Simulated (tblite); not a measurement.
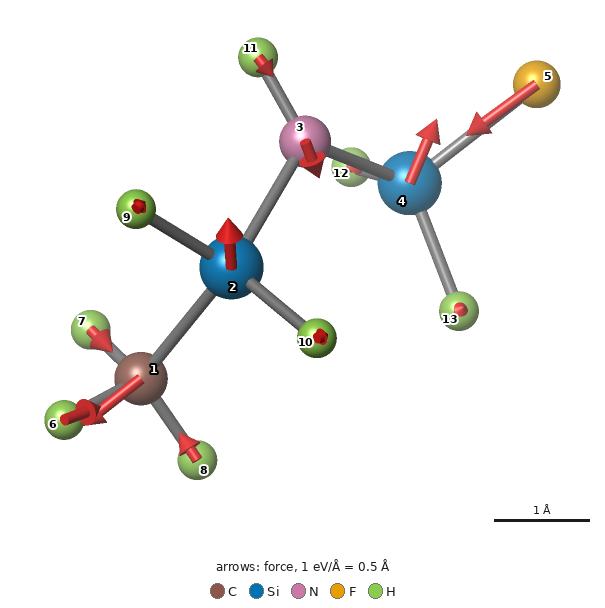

Starting geometry of CH$_{8}$FNSi$_{2}$ with the computed forces as red arrows. A ball-and-stick model, seen from a free direction.

These are results of GFN2-xTB geometry optimisation, gas phase in tblite 0.8.0, not measurements. 

What follows when this structure is relaxed?

It isn't relaxed: the largest force vector, on F5, is 1.85 eV/Å. The final displacements have little in common with the starting forces (cosine between the two patterns 0.21). The atom that moves furthest after the best rigid fit is H11 (1.11 Å). Largest moves by element: H 1.11 Å, F 0.63 Å, N 0.28 Å, Si 0.23 Å, C 0.05 Å. Some distances before and after: Si4–F5 1.695 → 1.610 Å, C1–H6 1.131 → 1.086 Å, N3–Si4 1.751 → 1.721 Å, C1–Si2 1.862 → 1.891 Å. Among the angles between lasting bonds that change: Si2–N3–Si4 116.9° → 130.9°, C1–Si2–N3 114.1° → 107.4°, C1–Si2–H9 105.6° → 112.2°. Among other motions, groups turn about C1–Si2 by about 25°. After 110 geometry steps the energy has fallen by 40.9 kJ/mol. Cost: 0.96 s on 1 thread of Arm Neoverse N1 (shared host).
